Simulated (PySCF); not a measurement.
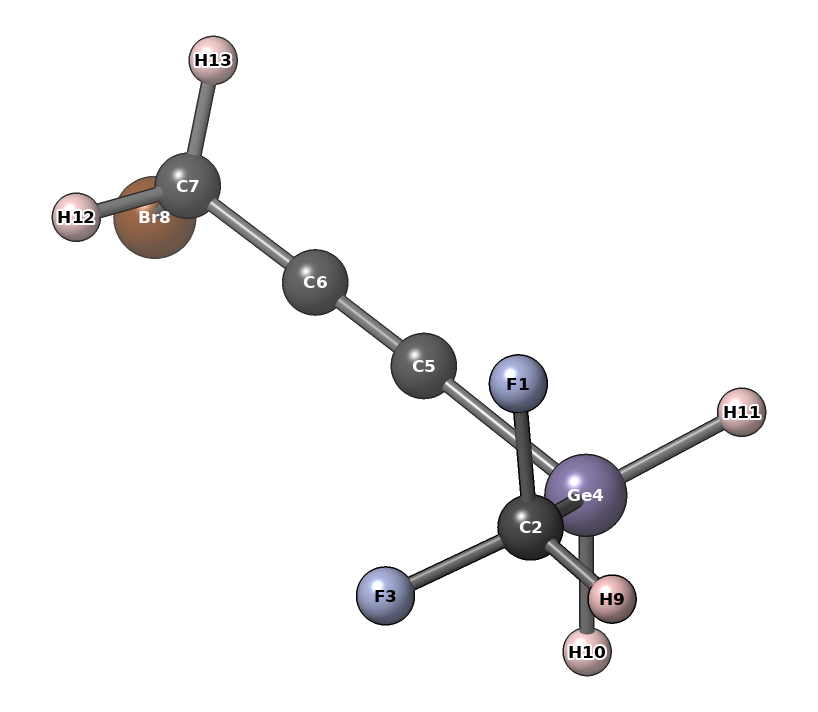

Ge4 lies behind C2. The molecule seen a little off the C2–Ge4 bond, C2 in front. Atoms fade into the background with distance from the viewer. The computed structure is the end point of a GFN2-xTB optimisation. No frequency run is at hand to confirm it as a minimum.

What is the torsion angle F1–C2–Ge4–C5? The sign is positive where the front bond must turn clockwise to cover the back bond.

−57°, synclinal (gauche). The bonds about C2–Ge4 are staggered.

Run time: the TDDFT CAM-B3LYP/def2-SVPD run behind this (13 atoms in its input) took 2.1 min (wall time) on one thread of Arm Neoverse V2, with a peak memory of 1.2 GiB. The host was shared, so the time is rough.
